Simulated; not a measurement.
# Electronic density of states of liquid N-methylformamide at 298 K

Liquid N-methylformamide at 298 K. The cell, 117 atoms, is a snapshot of molecular dynamics with a classical force field. Calculated with the PBE functional (a plane-wave cutoff of 420 eV and the Γ point alone). The curves show what each element contributes.

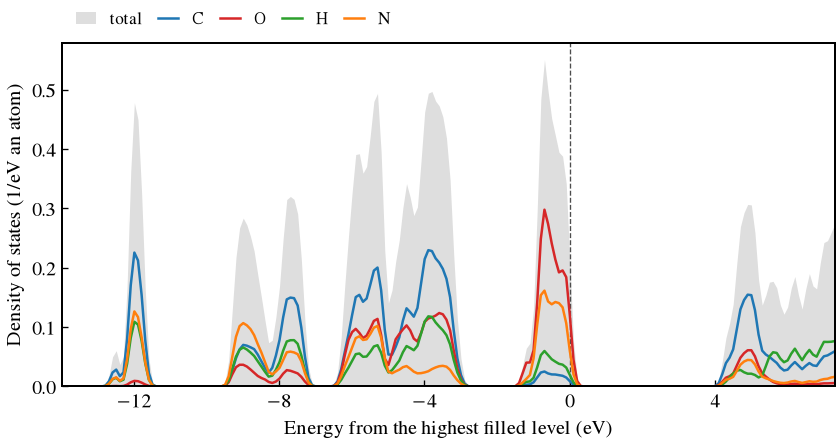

The gap between the highest filled and the lowest empty level is 4.3 eV. Only the Γ point was run; other k-points may narrow this a little. The uppermost 1.5 eV of filled states are mostly O p (about 55 %), then N p (30 %). In the first eV above the gap, C p has the largest share (about 45 %). Above the gap the curves fall short of the total, since atomic orbitals describe the empty states only in part. Gaps from PBE are as a rule too small. This cell is one sample of the disorder; single levels at the edges of the gap, and with them its width, differ from sample to sample.

Cost of the run (SCF and DOS, PBE+D3(BJ), H5C2NO, 117 atoms, k-mesh 1×1×1, cutoff 420 eV): 5.6 s of wall time on 4 threads of AMD EPYC 9R45 (Zen 5), shared host.
